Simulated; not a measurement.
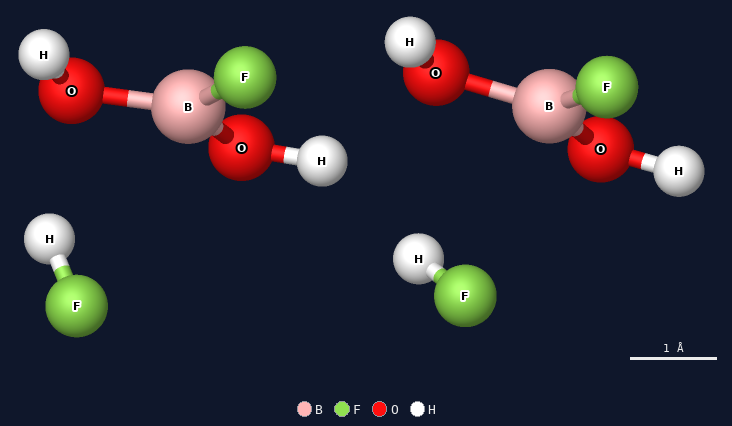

Two geometries of BH3O2F2, drawn at one scale. One is the start of a relaxation, the other its converged end. Style: ball-and-stick. Shown from a free direction.

These are results of RKS PBE/def2-SVP, not measurements. Settings: no spin polarisation; force threshold 0.03 eV/Å; at most 50 steps.

**Which of the two is the end point?**

The left one is the relaxed one. The run was meant to prepare an end point of a later path (reaction) calculation, from a guessed geometry; whether the relaxed structure still is that end point isn't judged here. Over 7 geometry steps the energy falls by 7.73 kJ/mol. The largest force component goes from 0.61 to 0.01 eV/Å. An F atom moves most after the best rigid fit: 0.30 Å. Largest moves by element: F 0.30 Å, H 0.28 Å, O 0.22 Å, B 0.06 Å. Some distances before and after: F–H 0.933 → 0.949 Å, B–O 1.392 → 1.384 Å, B–O 1.360 → 1.354 Å. The run took 4.1 s on 2 threads of AMD EPYC 9R45 96-Core Processor (Zen 5), with other jobs on the host, peak memory 0.14 GiB.

Limits of the set-up: the start holds two separate molecules, 2.2 Å apart at their closest, whose relative position is a soft coordinate and is computed without a dispersion correction.
